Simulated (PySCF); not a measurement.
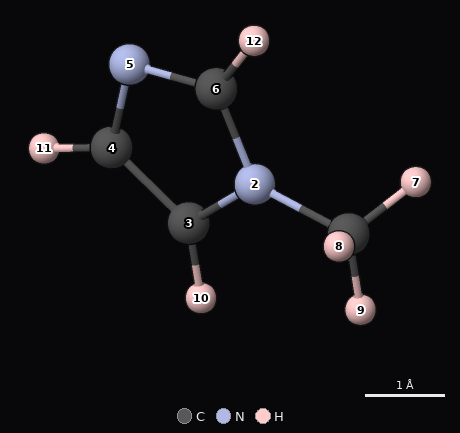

This is the input geometry for a relaxation of C4H6N2. Style: ball-and-stick. Shown at a tilt.

The start comes from MMFF94s.

All numbers below come from PySCF 2.14.0, density-fitted response routines, PBE0-D3(BJ)/def2-SVP geometry optimisation, gas phase.

```xyz
12

C    -1.6714   -0.1062   -0.0689
N    -0.2407    0.0472   -0.0168
C     0.6821   -0.9467    0.1365
C     1.8979   -0.3027    0.1246
N     1.7313    1.0495   -0.0314
C     0.4323    1.2305   -0.1138
H    -2.1113    0.4668    0.7512
H    -2.0251    0.2703   -1.0320
H    -1.9305   -1.1629    0.0349
H     0.4162   -1.9893    0.2378
H     2.8832   -0.7400    0.2200
H    -0.0641    2.1837   -0.2421
```

Where does the relaxation end?

The energy falls by 0.056 eV in 15 geometry steps. The largest force component goes from 0.72 to 0.023 eV/Å. The atom that moves furthest after the best rigid fit is H8 (0.87 Å). By element the largest moves are H 0.87 Å, C 0.23 Å, N 0.19 Å. Among the contacts that change: N2–C3 1.365 → 1.373 Å, C1–H7 1.093 → 1.101 Å, C3–H10 1.081 → 1.088 Å, C4–N5 1.371 → 1.365 Å. Among the angles between lasting bonds that change: N2–C1–H7 108.5° → 111.0°, H7–C1–H8 110.5° → 108.4°. Among other motions, torsion angles change about C1–N2 by about 60°. The run took about 110 core-seconds on a shared host.

Final geometry:

```xyz
12

C    -1.6697   -0.1068   -0.0514
N    -0.2396    0.0535   -0.0267
C     0.6874   -0.9024    0.3067
C     1.9108   -0.2867    0.1811
N     1.7534    1.0101   -0.2157
C     0.4608    1.1815   -0.3317
H    -2.0571   -0.3515    0.9492
H    -2.1321    0.8326   -0.3814
H    -1.9661   -0.9035   -0.7503
H     0.3987   -1.9110    0.5935
H     2.8955   -0.7176    0.3603
H    -0.0418    2.1018   -0.6338
```

After the run, drawn alike:

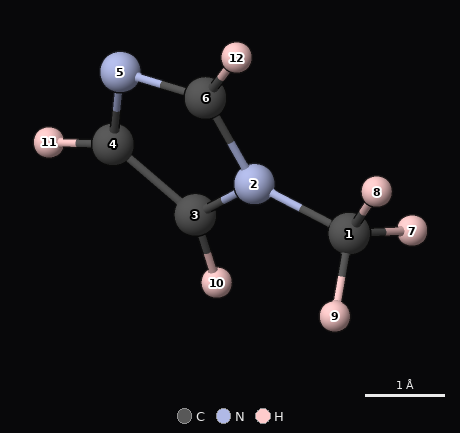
